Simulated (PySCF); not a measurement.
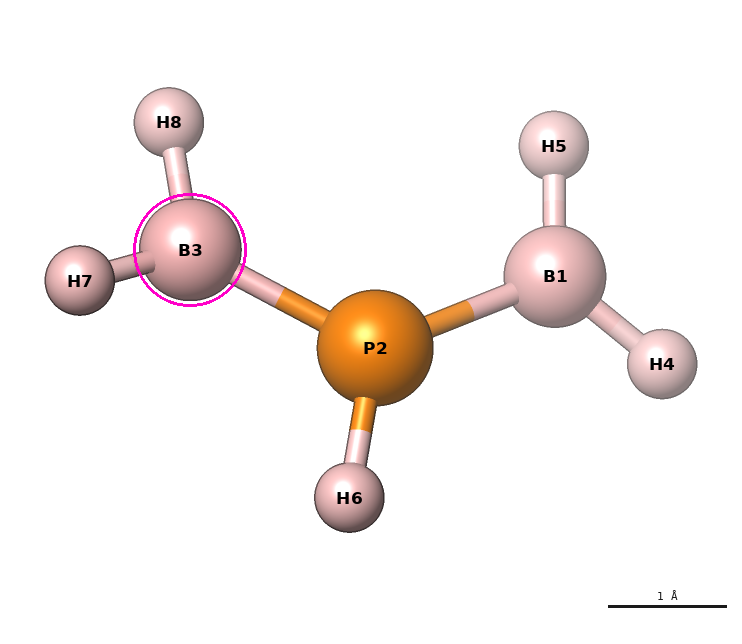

Orthographic view. Distant atoms are faded towards the background colour. Geometry: a frame of a GFN2-xTB molecular-dynamics simulation, not a minimum.

Q: Name the neighbours of the circled atom.

A: The circled atom is B3; it is bonded to P2, H7, H8.

Q: Which two atoms are farthest apart in space?

A: H4 and H7, 5.20 Å.

Q: What is the shortest path along bonds from the circled atom to H4?

A: B3–P2–B1–H4, 3 bonds; through space the two are 4.22 Å apart.

The PBE0/pcSseg-1 NMR shielding run behind this (8 atoms in its input) took 8.8 s on one thread (processor not recorded).
